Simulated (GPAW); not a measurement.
# Eigenchannels: one Na atom in a Bi chain

The transmission of one Na atom in a Bi chain is taken apart here into eigenchannels, independent ways through the junction (PBE in GPAW, DZP basis). They are numbered by size at each energy, so that one number can stand for different waves at different energies. The atoms stand where they were built, without relaxation. Spin–orbit coupling is left out, which changes the bands of Bi strongly. Both spins are treated alike.

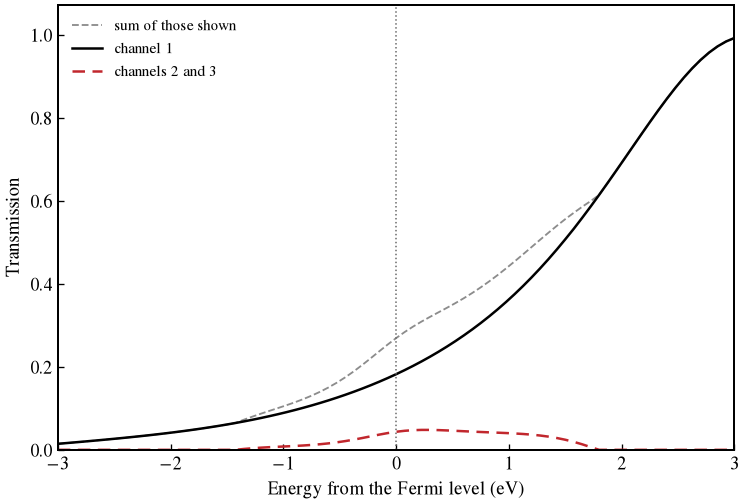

At the Fermi level channel 1, channel 2 and channel 3 pass 0.18, 0.04 and 0.04 of an electron wave for each spin; at low temperature one of them carries about 70 % of the current. The leads are straight, evenly spaced chains, which a free chain of such atoms needn't be.

Unless a measurement is named, the values are calculated.

Cost of the run (GPAW, transmission, PBE, LCAO, NaBi8, 9 atoms, k-mesh 1×1×3, basis dzp, transverse mesh 1×1): 1.7 min of wall time on 1 thread of Arm Neoverse N1, shared host.
